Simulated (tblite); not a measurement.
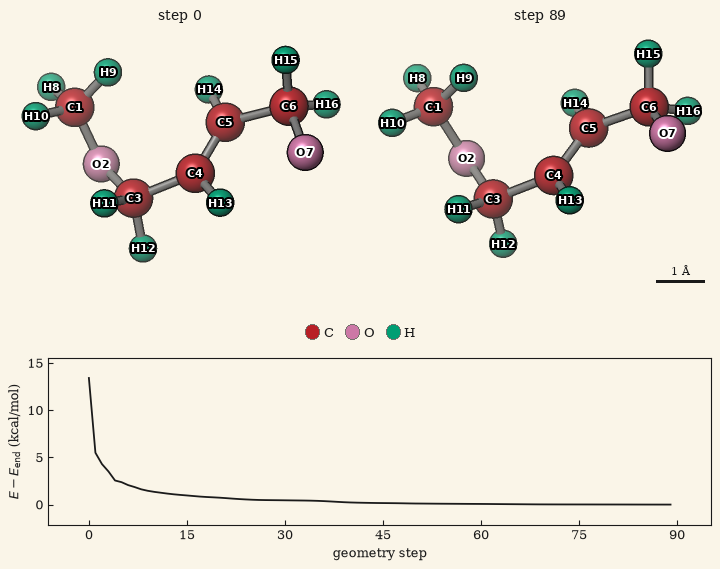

First and last geometry of a relaxation of C₅H₉O₂ (multiplicity 2), with the history of the run. The picture is a ball-and-stick view, seen at a tilt.

Computed with GFN2-xTB geometry optimisation, gas phase in tblite. 

Read the history and describe the run.

Answer. It converged. The largest moves after the best rigid fit, 0.46 Å, are those of O7 and H15. Largest moves by element: H 0.46 Å, O 0.45 Å, C 0.14 Å. Among the contacts that change: C6–O7 1.389 → 1.307 Å, O2–C3 1.349 → 1.407 Å, C1–H8 1.139 → 1.088 Å, C1–O2 1.358 → 1.407 Å. Among the angles between lasting bonds that change: H15–C6–H16 111.3° → 98.7°, C5–C6–O7 109.8° → 119.5°, O2–C3–H12 113.0° → 105.7°. The energy falls by 13.4 kcal/mol in 89 geometry steps.

```json
{"step": "0", "E − E(0), kcal/mol": "0.00"}
{"step": "1", "E − E(0), kcal/mol": "-7.92"}
{"step": "2", "E − E(0), kcal/mol": "-9.12"}
{"step": "3", "E − E(0), kcal/mol": "-9.90"}
{"step": "4", "E − E(0), kcal/mol": "-10.86"}
{"step": "5", "E − E(0), kcal/mol": "-11.04"}
{"step": "6", "E − E(0), kcal/mol": "-11.35"}
{"step": "7", "E − E(0), kcal/mol": "-11.56"}
{"step": "8", "E − E(0), kcal/mol": "-11.79"}
{"step": "9", "E − E(0), kcal/mol": "-11.95"}
{"step": "10", "E − E(0), kcal/mol": "-12.06"}
{"step": "14", "E − E(0), kcal/mol": "-12.39"}
{"step": "18", "E − E(0), kcal/mol": "-12.61"}
{"step": "22", "E − E(0), kcal/mol": "-12.78"}
{"step": "27", "E − E(0), kcal/mol": "-12.93"}
{"step": "31", "E − E(0), kcal/mol": "-12.97"}
{"step": "35", "E − E(0), kcal/mol": "-13.02"}
{"step": "39", "E − E(0), kcal/mol": "-13.16"}
{"step": "43", "E − E(0), kcal/mol": "-13.23"}
{"step": "47", "E − E(0), kcal/mol": "-13.27"}
{"step": "52", "E − E(0), kcal/mol": "-13.31"}
{"step": "56", "E − E(0), kcal/mol": "-13.33"}
{"step": "60", "E − E(0), kcal/mol": "-13.34"}
{"step": "64", "E − E(0), kcal/mol": "-13.37"}
{"step": "68", "E − E(0), kcal/mol": "-13.39"}
{"step": "72", "E − E(0), kcal/mol": "-13.40"}
{"step": "77", "E − E(0), kcal/mol": "-13.40"}
{"step": "81", "E − E(0), kcal/mol": "-13.40"}
{"step": "85", "E − E(0), kcal/mol": "-13.41"}
{"step": "89", "E − E(0), kcal/mol": "-13.41"}
```

Timing: the GFN2-xTB geometry optimisation behind this (16 atoms in its input) took 0.47 s of wall time on one thread of Arm Neoverse V1, with a peak memory of 0.18 GiB. The host was shared, so the time is rough.
